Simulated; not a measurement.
System: CH$_{2}$BLiZn.

```xyz
6

C    -1.0634   -1.7730   -2.2232
B    -0.0141   -2.3920   -1.6948
Li   -2.0093   -3.5502   -2.1070
Zn   -2.9715   -2.0400    0.0133
H    -1.7357   -1.0939   -2.7120
H     0.8209   -3.0389   -1.1704
```

Geometry: PBE0-D4/def2-TZVP.

Level of theory: isolated molecule in a Gaussian basis; Kohn-Sham density functional theory, functional PBE0.

Q: What will maps of the electron density and electron localisation function show?

A: C–B (1.33 Å): the density is about 1.9 e/Å³ at the midpoint; the ELF peaks at about 0.85 between the atoms (a covalent bond).
C–Li (2.02 Å): the density is about 0.39 e/Å³ at the midpoint; the ELF peaks at about 0.85 in the valence shell of C, 0.9 Å from its nucleus, and is about 0.75 at the midpoint.
Li–B (2.34 Å): the density is about 0.32 e/Å³ at the midpoint; the ELF peaks at about 0.80 in the valence shell of B, 1.1 Å from its nucleus, and is about 0.80 at the midpoint.
C–H (1.07 Å): the density is about 2 e/Å³ at the midpoint; the ELF climbs to about 1 towards the hydrogen, as it does in any bond to H (an ordinary covalent bond to hydrogen).

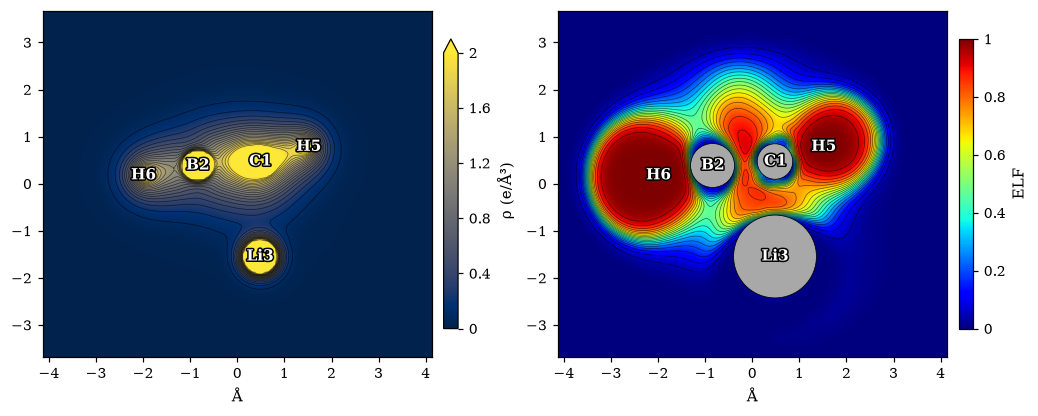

Computed electron density and electron localisation function on the plane of atoms B2, C1 and Li3, in this order. Grey discs cover the atomic cores in the ELF map. 

Timing: the run behind this (6 atoms in its input) needed 4.2 s of wall time on 2 threads of Arm Neoverse V1. Command: `dft run input.yaml --threads 2 --pin off --max-ram 4350MiB --events-out events.jsonl --progress --plain --runs-dir runs`. The host was shared, so the time is rough. The program was a development build.
